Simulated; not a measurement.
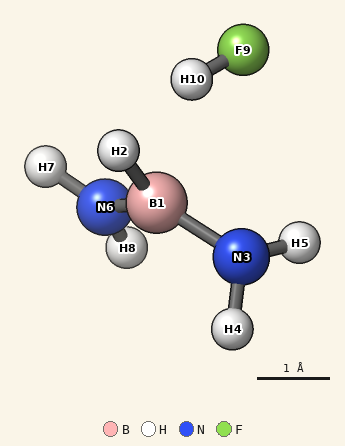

Figure 1. The input geometry (ball-and-stick view, seen at a tilt; atoms are numbered from 1 in the order of the input).

Run report: BN2H6F, molecular dynamics (part 1 of 3)

- system: BN2H6F
- method: RKS LDA/def2-SVP

It belongs to a series of runs on one base structure; here: dynamics from the highest image of the converged band. Figures and captions count atoms from 1; the log counts them from 0 in places.

**Input**
```yaml
crystal:
  periodic: [false, false, false]
  atoms:
    - { symbol: B, position_ang: [-0.038745, -0.128477, -0.0713] }
    - { symbol: H, position_ang: [-0.233963, -0.374378, 1.141498] }
    - { symbol: "N", position_ang: [1.307799, 0.037528, -0.571861] }
    - { symbol: H, position_ang: [1.662728, -0.722004, -1.162378] }
    - { symbol: H, position_ang: [1.495102, 0.941808, -1.019266] }
    - { symbol: "N", position_ang: [-1.203, -0.151838, -0.828855] }
    - { symbol: H, position_ang: [-2.132377, -0.267717, -0.416308] }
    - { symbol: H, position_ang: [-1.201725, 0.017773, -1.839169] }
    - { symbol: F, position_ang: [0.062071, 1.982091, 1.200342] }
    - { symbol: H, position_ang: [-0.034792, 1.049114, 1.407697] }
basis:
  gaussian: { orbitals: def2-SVP }
hamiltonian:
  xc: lda
md:
  timestep: 0.5
  n_steps: 200
  ensemble: nve
  temperature: 300.0
  initial_velocities: maxwell_boltzmann
  seed: 7419
```

Run on 2 threads of Intel Xeon @ 2.90GHz (Ice Lake), 32 GiB of memory available, shared host.

Command:
```bash
dft run input.yaml --threads 2 --pin off --max-ram 3072MiB --backend cpu --events-out ev --progress --plain --runs-dir out
```

**The program's output**
```
Engine: dft, x86_64-unknown-linux-gnu
Functional definition: SPW92
  exchange = slater_x
  correlation = pw_c
994 factors; their error is unknown
mean field evaluation 1: about -6403.6989 eV, gradient 8.2e1 eV
mean field evaluation 2: about -6371.2665 eV, gradient 1.4e2 eV
mean field evaluation 4: about -6416.8988 eV, gradient 9.6e0 eV
mean field evaluation 8: about -6417.0873 eV, gradient 2.4e-1 eV
mean field evaluation 16: about -6417.0441 eV, gradient 8.6e-5 eV
mean field -6417.04405933 eV, -235.8220195519 hartree, gradient 1.4e-5 eV, S^2 0.000000; 0 other end points of the search recorded, 0 dependent functions left out
the calculation of the forces begins
reference -6417.04409110 eV, -235.8220207191 hartree; 17, 17 occupied and 69, 69 virtual orbitals, 994 factors
md step     0: t =     0.00 fs  T =   300.0 K  F+E_penalty+E_count = -6417.04405933 eV  E_kin = 0.310224 eV  conserved = -6416.73383534 eV  (26 SCF iters)
these checks for a lower state are left out or cut short: starts, cluster_reference, orbital_swaps, neighbouring_geometries, increment
994 factors; their error is unknown
mean field -6417.03562333 eV, -235.8217095345 hartree, gradient 7.9e-6 eV, S^2 0.000000; 0 other end points of the search recorded, 0 dependent functions left out
the calculation of the forces begins
reference -6417.03565505 eV, -235.8217106999 hartree; 17, 17 occupied and 69, 69 virtual orbitals, 994 factors
md step     1: t =     0.50 fs  T =   291.9 K  F+E_penalty+E_count = -6417.03562333 eV  E_kin = 0.301884 eV  conserved = -6416.73373950 eV  (29 SCF iters)
[... from here on the SCF iterations and repeated set-up lines of each step are left out, up to the last step ...]
md step     2: t =     1.00 fs  T =   270.0 K  F+E_penalty+E_count = -6417.01244759 eV  E_kin = 0.279155 eV  conserved = -6416.73329247 eV  (29 SCF iters)
md step     3: t =     1.50 fs  T =   240.9 K  F+E_penalty+E_count = -6416.98177085 eV  E_kin = 0.249116 eV  conserved = -6416.73265509 eV  (29 SCF iters)
md step     4: t =     2.00 fs  T =   214.1 K  F+E_penalty+E_count = -6416.95357790 eV  E_kin = 0.221441 eV  conserved = -6416.73213645 eV  (29 SCF iters)
md step     5: t =     2.50 fs  T =   197.2 K  F+E_penalty+E_count = -6416.93589223 eV  E_kin = 0.203882 eV  conserved = -6416.73201027 eV  (31 SCF iters)
md step     6: t =     3.00 fs  T =   191.9 K  F+E_penalty+E_count = -6416.93070586 eV  E_kin = 0.198396 eV  conserved = -6416.73230995 eV  (31 SCF iters)
md step     7: t =     3.50 fs  T =   194.1 K  F+E_penalty+E_count = -6416.93347815 eV  E_kin = 0.200668 eV  conserved = -6416.73281014 eV  (31 SCF iters)
md step     8: t =     4.00 fs  T =   196.6 K  F+E_penalty+E_count = -6416.93647126 eV  E_kin = 0.203260 eV  conserved = -6416.73321159 eV  (32 SCF iters)
md step     9: t =     4.50 fs  T =   193.4 K  F+E_penalty+E_count = -6416.93328174 eV  E_kin = 0.199947 eV  conserved = -6416.73333473 eV  (30 SCF iters)
md step    10: t =     5.00 fs  T =   182.3 K  F+E_penalty+E_count = -6416.92169880 eV  E_kin = 0.188525 eV  conserved = -6416.73317330 eV  (31 SCF iters)
md step    11: t =     5.50 fs  T =   165.5 K  F+E_penalty+E_count = -6416.90395663 eV  E_kin = 0.171121 eV  conserved = -6416.73283531 eV  (31 SCF iters)
md step    12: t =     6.00 fs  T =   147.7 K  F+E_penalty+E_count = -6416.88514977 eV  E_kin = 0.152686 eV  conserved = -6416.73246399 eV  (31 SCF iters)
md step    13: t =     6.50 fs  T =   134.2 K  F+E_penalty+E_count = -6416.87099764 eV  E_kin = 0.138811 eV  conserved = -6416.73218630 eV  (31 SCF iters)
md step    14: t =     7.00 fs  T =   129.3 K  F+E_penalty+E_count = -6416.86580524 eV  E_kin = 0.133717 eV  conserved = -6416.73208804 eV  (30 SCF iters)
md step    15: t =     7.50 fs  T =   134.3 K  F+E_penalty+E_count = -6416.87107428 eV  E_kin = 0.138874 eV  conserved = -6416.73220054 eV  (30 SCF iters)
md step    16: t =     8.00 fs  T =   147.5 K  F+E_penalty+E_count = -6416.88500005 eV  E_kin = 0.152505 eV  conserved = -6416.73249529 eV  (30 SCF iters)
md step    17: t =     8.50 fs  T =   164.5 K  F+E_penalty+E_count = -6416.90294977 eV  E_kin = 0.170064 eV  conserved = -6416.73288566 eV  (28 SCF iters)
md step    18: t =     9.00 fs  T =   179.5 K  F+E_penalty+E_count = -6416.91887932 eV  E_kin = 0.185641 eV  conserved = -6416.73323880 eV  (29 SCF iters)
md step    19: t =     9.50 fs  T =   187.7 K  F+E_penalty+E_count = -6416.92746351 eV  E_kin = 0.194059 eV  conserved = -6416.73340443 eV  (30 SCF iters)
md step    20: t =    10.00 fs  T =   186.8 K  F+E_penalty+E_count = -6416.92643379 eV  E_kin = 0.193163 eV  conserved = -6416.73327113 eV  (29 SCF iters)
md step    21: t =    10.50 fs  T =   179.2 K  F+E_penalty+E_count = -6416.91820022 eV  E_kin = 0.185351 eV  conserved = -6416.73284920 eV  (29 SCF iters)
md step    22: t =    11.00 fs  T =   171.4 K  F+E_penalty+E_count = -6416.90952872 eV  E_kin = 0.177203 eV  conserved = -6416.73232571 eV  (30 SCF iters)
md step    23: t =    11.50 fs  T =   170.7 K  F+E_penalty+E_count = -6416.90856775 eV  E_kin = 0.176567 eV  conserved = -6416.73200121 eV  (30 SCF iters)
md step    24: t =    12.00 fs  T =   182.0 K  F+E_penalty+E_count = -6416.92029315 eV  E_kin = 0.188199 eV  conserved = -6416.73209427 eV  (30 SCF iters)
md step    25: t =    12.50 fs  T =   203.8 K  F+E_penalty+E_count = -6416.94326930 eV  E_kin = 0.210702 eV  conserved = -6416.73256732 eV  (30 SCF iters)
md step    26: t =    13.00 fs  T =   229.2 K  F+E_penalty+E_count = -6416.97020881 eV  E_kin = 0.237052 eV  conserved = -6416.73315714 eV  (31 SCF iters)
md step    27: t =    13.50 fs  T =   249.8 K  F+E_penalty+E_count = -6416.99190660 eV  E_kin = 0.258335 eV  conserved = -6416.73357203 eV  (30 SCF iters)
md step    28: t =    14.00 fs  T =   259.2 K  F+E_penalty+E_count = -6417.00170557 eV  E_kin = 0.268046 eV  conserved = -6416.73365929 eV  (31 SCF iters)
md step    29: t =    14.50 fs  T =   255.8 K  F+E_penalty+E_count = -6416.99797079 eV  E_kin = 0.264538 eV  conserved = -6416.73343316 eV  (31 SCF iters)
md step    30: t =    15.00 fs  T =   242.7 K  F+E_penalty+E_count = -6416.98401403 eV  E_kin = 0.251003 eV  conserved = -6416.73301108 eV  (31 SCF iters)
md step    31: t =    15.50 fs  T =   226.1 K  F+E_penalty+E_count = -6416.96632896 eV  E_kin = 0.233786 eV  conserved = -6416.73254283 eV  (30 SCF iters)
md step    32: t =    16.00 fs  T =   212.8 K  F+E_penalty+E_count = -6416.95222178 eV  E_kin = 0.220055 eV  conserved = -6416.73216712 eV  (30 SCF iters)
md step    33: t =    16.50 fs  T =   208.5 K  F+E_penalty+E_count = -6416.94756964 eV  E_kin = 0.215580 eV  conserved = -6416.73198935 eV  (30 SCF iters)
md step    34: t =    17.00 fs  T =   215.7 K  F+E_penalty+E_count = -6416.95512520 eV  E_kin = 0.223062 eV  conserved = -6416.73206326 eV  (29 SCF iters)
md step    35: t =    17.50 fs  T =   233.4 K  F+E_penalty+E_count = -6416.97368392 eV  E_kin = 0.241312 eV  conserved = -6416.73237223 eV  (30 SCF iters)
md step    36: t =    18.00 fs  T =   256.8 K  F+E_penalty+E_count = -6416.99840651 eV  E_kin = 0.265591 eV  conserved = -6416.73281591 eV  (29 SCF iters)
md step    37: t =    18.50 fs  T =   279.7 K  F+E_penalty+E_count = -6417.02246475 eV  E_kin = 0.289245 eV  conserved = -6416.73321953 eV  (29 SCF iters)
md step    38: t =    19.00 fs  T =   296.3 K  F+E_penalty+E_count = -6417.03980037 eV  E_kin = 0.306414 eV  conserved = -6416.73338653 eV  (29 SCF iters)
md step    39: t =    19.50 fs  T =   304.5 K  F+E_penalty+E_count = -6417.04811106 eV  E_kin = 0.314908 eV  conserved = -6416.73320343 eV  (29 SCF iters)
md step    40: t =    20.00 fs  T =   307.2 K  F+E_penalty+E_count = -6417.05045450 eV  E_kin = 0.317704 eV  conserved = -6416.73275018 eV  (30 SCF iters)
md step    41: t =    20.50 fs  T =   311.0 K  F+E_penalty+E_count = -6417.05389964 eV  E_kin = 0.321595 eV  conserved = -6416.73230422 eV  (29 SCF iters)
md step    42: t =    21.00 fs  T =   322.2 K  F+E_penalty+E_count = -6417.06531058 eV  E_kin = 0.333145 eV  conserved = -6416.73216515 eV  (29 SCF iters)
md step    43: t =    21.50 fs  T =   342.8 K  F+E_penalty+E_count = -6417.08690184 eV  E_kin = 0.354481 eV  conserved = -6416.73242035 eV  (29 SCF iters)
md step    44: t =    22.00 fs  T =   369.4 K  F+E_penalty+E_count = -6417.11492709 eV  E_kin = 0.382038 eV  conserved = -6416.73288910 eV  (29 SCF iters)
md step    45: t =    22.50 fs  T =   395.5 K  F+E_penalty+E_count = -6417.14231439 eV  E_kin = 0.409023 eV  conserved = -6416.73329135 eV  (29 SCF iters)
md step    46: t =    23.00 fs  T =   415.3 K  F+E_penalty+E_count = -6417.16288205 eV  E_kin = 0.429441 eV  conserved = -6416.73344131 eV  (29 SCF iters)
md step    47: t =    23.50 fs  T =   426.4 K  F+E_penalty+E_count = -6417.17426844 eV  E_kin = 0.440957 eV  conserved = -6416.73331178 eV  (28 SCF iters)
md step    48: t =    24.00 fs  T =   430.8 K  F+E_penalty+E_count = -6417.17848692 eV  E_kin = 0.445499 eV  conserved = -6416.73298766 eV  (29 SCF iters)
md step    49: t =    24.50 fs  T =   433.3 K  F+E_penalty+E_count = -6417.18067602 eV  E_kin = 0.448078 eV  conserved = -6416.73259812 eV  (29 SCF iters)
md step    50: t =    25.00 fs  T =   439.8 K  F+E_penalty+E_count = -6417.18705928 eV  E_kin = 0.454787 eV  conserved = -6416.73227220 eV  (29 SCF iters)
md step    51: t =    25.50 fs  T =   455.2 K  F+E_penalty+E_count = -6417.20285027 eV  E_kin = 0.470734 eV  conserved = -6416.73211674 eV  (28 SCF iters)
md step    52: t =    26.00 fs  T =   481.9 K  F+E_penalty+E_count = -6417.23051293 eV  E_kin = 0.498313 eV  conserved = -6416.73220010 eV  (28 SCF iters)
md step    53: t =    26.50 fs  T =   518.5 K  F+E_penalty+E_count = -6417.26868027 eV  E_kin = 0.536149 eV  conserved = -6416.73253143 eV  (28 SCF iters)
md step    54: t =    27.00 fs  T =   560.0 K  F+E_penalty+E_count = -6417.31207584 eV  E_kin = 0.579039 eV  conserved = -6416.73303675 eV  (28 SCF iters)
md step    55: t =    27.50 fs  T =   598.8 K  F+E_penalty+E_count = -6417.35277836 eV  E_kin = 0.619228 eV  conserved = -6416.73355055 eV  (28 SCF iters)
md step    56: t =    28.00 fs  T =   627.6 K  F+E_penalty+E_count = -6417.38288812 eV  E_kin = 0.649037 eV  conserved = -6416.73385116 eV  (27 SCF iters)
md step    57: t =    28.50 fs  T =   642.3 K  F+E_penalty+E_count = -6417.39795941 eV  E_kin = 0.664197 eV  conserved = -6416.73376210 eV  (27 SCF iters)
md step    58: t =    29.00 fs  T =   644.3 K  F+E_penalty+E_count = -6417.39959758 eV  E_kin = 0.666305 eV  conserved = -6416.73329220 eV  (28 SCF iters)
md step    59: t =    29.50 fs  T =   640.6 K  F+E_penalty+E_count = -6417.39517294 eV  E_kin = 0.662476 eV  conserved = -6416.73269707 eV  (29 SCF iters)
md step    60: t =    30.00 fs  T =   639.8 K  F+E_penalty+E_count = -6417.39390435 eV  E_kin = 0.661568 eV  conserved = -6416.73233592 eV  (28 SCF iters)
md step    61: t =    30.50 fs  T =   647.1 K  F+E_penalty+E_count = -6417.40151812 eV  E_kin = 0.669121 eV  conserved = -6416.73239735 eV  (28 SCF iters)
md step    62: t =    31.00 fs  T =   662.1 K  F+E_penalty+E_count = -6417.41741157 eV  E_kin = 0.684638 eV  conserved = -6416.73277356 eV  (28 SCF iters)
md step    63: t =    31.50 fs  T =   679.8 K  F+E_penalty+E_count = -6417.43613451 eV  E_kin = 0.702932 eV  conserved = -6416.73320277 eV  (28 SCF iters)
md step    64: t =    32.00 fs  T =   694.1 K  F+E_penalty+E_count = -6417.45124940 eV  E_kin = 0.717769 eV  conserved = -6416.73348067 eV  (28 SCF iters)
md step    65: t =    32.50 fs  T =   701.1 K  F+E_penalty+E_count = -6417.45850713 eV  E_kin = 0.724966 eV  conserved = -6416.73354094 eV  (28 SCF iters)
md step    66: t =    33.00 fs  T =   699.7 K  F+E_penalty+E_count = -6417.45699454 eV  E_kin = 0.723576 eV  conserved = -6416.73341854 eV  (27 SCF iters)
md step    67: t =    33.50 fs  T =   691.9 K  F+E_penalty+E_count = -6417.44866506 eV  E_kin = 0.715473 eV  conserved = -6416.73319186 eV  (27 SCF iters)
md step    68: t =    34.00 fs  T =   680.9 K  F+E_penalty+E_count = -6417.43710162 eV  E_kin = 0.704151 eV  conserved = -6416.73295013 eV  (28 SCF iters)
md step    69: t =    34.50 fs  T =   670.4 K  F+E_penalty+E_count = -6417.42606368 eV  E_kin = 0.693285 eV  conserved = -6416.73277869 eV  (28 SCF iters)
md step    70: t =    35.00 fs  T =   662.8 K  F+E_penalty+E_count = -6417.41810443 eV  E_kin = 0.685359 eV  conserved = -6416.73274554 eV  (28 SCF iters)
md step    71: t =    35.50 fs  T =   658.2 K  F+E_penalty+E_count = -6417.41351016 eV  E_kin = 0.680631 eV  conserved = -6416.73287896 eV  (28 SCF iters)
md step    72: t =    36.00 fs  T =   654.5 K  F+E_penalty+E_count = -6417.40991882 eV  E_kin = 0.676779 eV  conserved = -6416.73314029 eV  (29 SCF iters)
md step    73: t =    36.50 fs  T =   647.5 K  F+E_penalty+E_count = -6417.40301778 eV  E_kin = 0.669609 eV  conserved = -6416.73340854 eV  (30 SCF iters)
md step    74: t =    37.00 fs  T =   633.4 K  F+E_penalty+E_count = -6417.38848423 eV  E_kin = 0.654973 eV  conserved = -6416.73351127 eV  (29 SCF iters)
md step    75: t =    37.50 fs  T =   610.5 K  F+E_penalty+E_count = -6417.36461938 eV  E_kin = 0.631296 eV  conserved = -6416.73332326 eV  (28 SCF iters)
md step    76: t =    38.00 fs  T =   581.4 K  F+E_penalty+E_count = -6417.33415626 eV  E_kin = 0.601264 eV  conserved = -6416.73289223 eV  (28 SCF iters)
md step    77: t =    38.50 fs  T =   552.2 K  F+E_penalty+E_count = -6417.30344805 eV  E_kin = 0.570985 eV  conserved = -6416.73246295 eV  (27 SCF iters)
md step    78: t =    39.00 fs  T =   528.5 K  F+E_penalty+E_count = -6417.27882493 eV  E_kin = 0.546518 eV  conserved = -6416.73230700 eV  (29 SCF iters)
md step    79: t =    39.50 fs  T =   512.7 K  F+E_penalty+E_count = -6417.26263013 eV  E_kin = 0.530136 eV  conserved = -6416.73249382 eV  (28 SCF iters)
md step    80: t =    40.00 fs  T =   502.2 K  F+E_penalty+E_count = -6417.25215810 eV  E_kin = 0.519298 eV  conserved = -6416.73286012 eV  (28 SCF iters)
md step    81: t =    40.50 fs  T =   492.0 K  F+E_penalty+E_count = -6417.24197101 eV  E_kin = 0.508785 eV  conserved = -6416.73318635 eV  (29 SCF iters)
md step    82: t =    41.00 fs  T =   477.5 K  F+E_penalty+E_count = -6417.22716940 eV  E_kin = 0.493821 eV  conserved = -6416.73334834 eV  (29 SCF iters)
md step    83: t =    41.50 fs  T =   456.5 K  F+E_penalty+E_count = -6417.20537303 eV  E_kin = 0.472045 eV  conserved = -6416.73332814 eV  (29 SCF iters)
md step    84: t =    42.00 fs  T =   429.3 K  F+E_penalty+E_count = -6417.17709838 eV  E_kin = 0.443940 eV  conserved = -6416.73315862 eV  (28 SCF iters)
md step    85: t =    42.50 fs  T =   398.8 K  F+E_penalty+E_count = -6417.14525216 eV  E_kin = 0.412360 eV  conserved = -6416.73289249 eV  (28 SCF iters)
md step    86: t =    43.00 fs  T =   369.1 K  F+E_penalty+E_count = -6417.11423998 eV  E_kin = 0.381640 eV  conserved = -6416.73260001 eV  (28 SCF iters)
md step    87: t =    43.50 fs  T =   344.7 K  F+E_penalty+E_count = -6417.08878584 eV  E_kin = 0.356417 eV  conserved = -6416.73236840 eV  (28 SCF iters)
md step    88: t =    44.00 fs  T =   329.0 K  F+E_penalty+E_count = -6417.07252594 eV  E_kin = 0.340243 eV  conserved = -6416.73228318 eV  (29 SCF iters)
md step    89: t =    44.50 fs  T =   323.3 K  F+E_penalty+E_count = -6417.06669274 eV  E_kin = 0.334303 eV  conserved = -6416.73239005 eV  (28 SCF iters)
md step    90: t =    45.00 fs  T =   325.7 K  F+E_penalty+E_count = -6417.06947376 eV  E_kin = 0.336821 eV  conserved = -6416.73265287 eV  (29 SCF iters)
md step    91: t =    45.50 fs  T =   332.4 K  F+E_penalty+E_count = -6417.07665592 eV  E_kin = 0.343716 eV  conserved = -6416.73293946 eV  (28 SCF iters)
md step    92: t =    46.00 fs  T =   339.1 K  F+E_penalty+E_count = -6417.08369289 eV  E_kin = 0.350616 eV  conserved = -6416.73307732 eV  (29 SCF iters)
md step    93: t =    46.50 fs  T =   343.6 K  F+E_penalty+E_count = -6417.08828482 eV  E_kin = 0.355302 eV  conserved = -6416.73298234 eV  (29 SCF iters)
md step    94: t =    47.00 fs  T =   347.0 K  F+E_penalty+E_count = -6417.09157300 eV  E_kin = 0.358810 eV  conserved = -6416.73276350 eV  (28 SCF iters)
md step    95: t =    47.50 fs  T =   351.9 K  F+E_penalty+E_count = -6417.09654376 eV  E_kin = 0.363892 eV  conserved = -6416.73265152 eV  (29 SCF iters)
md step    96: t =    48.00 fs  T =   359.7 K  F+E_penalty+E_count = -6417.10476085 eV  E_kin = 0.371993 eV  conserved = -6416.73276764 eV  (26 SCF iters)
md step    97: t =    48.50 fs  T =   369.1 K  F+E_penalty+E_count = -6417.11465274 eV  E_kin = 0.381653 eV  conserved = -6416.73299930 eV  (29 SCF iters)
md step    98: t =    49.00 fs  T =   377.1 K  F+E_penalty+E_count = -6417.12305598 eV  E_kin = 0.389914 eV  conserved = -6416.73314180 eV  (29 SCF iters)
md step    99: t =    49.50 fs  T =   382.0 K  F+E_penalty+E_count = -6417.12810223 eV  E_kin = 0.394996 eV  conserved = -6416.73310573 eV  (29 SCF iters)
md step   100: t =    50.00 fs  T =   384.5 K  F+E_penalty+E_count = -6417.13055908 eV  E_kin = 0.397608 eV  conserved = -6416.73295156 eV  (29 SCF iters)
md step   101: t =    50.50 fs  T =   387.0 K  F+E_penalty+E_count = -6417.13301579 eV  E_kin = 0.400231 eV  conserved = -6416.73278503 eV  (29 SCF iters)
md step   102: t =    51.00 fs  T =   392.3 K  F+E_penalty+E_count = -6417.13832132 eV  E_kin = 0.405654 eV  conserved = -6416.73266757 eV  (29 SCF iters)
md step   103: t =    51.50 fs  T =   402.3 K  F+E_penalty+E_count = -6417.14859086 eV  E_kin = 0.415983 eV  conserved = -6416.73260740 eV  (29 SCF iters)
md step   104: t =    52.00 fs  T =   418.1 K  F+E_penalty+E_count = -6417.16498851 eV  E_kin = 0.432394 eV  conserved = -6416.73259401 eV  (29 SCF iters)
md step   105: t =    52.50 fs  T =   440.2 K  F+E_penalty+E_count = -6417.18781715 eV  E_kin = 0.455190 eV  conserved = -6416.73262726 eV  (29 SCF iters)
md step   106: t =    53.00 fs  T =   467.8 K  F+E_penalty+E_count = -6417.21649491 eV  E_kin = 0.483775 eV  conserved = -6416.73271986 eV  (29 SCF iters)
md step   107: t =    53.50 fs  T =   499.5 K  F+E_penalty+E_count = -6417.24937755 eV  E_kin = 0.516500 eV  conserved = -6416.73287780 eV  (29 SCF iters)
```

Timing: the LDA/def2-SVP dynamics run behind this (10 atoms in its input) took 2.1 min of wall time on 2 threads of Intel Xeon Platinum 8375C (Ice Lake). The machine was shared, and the program was a development build.
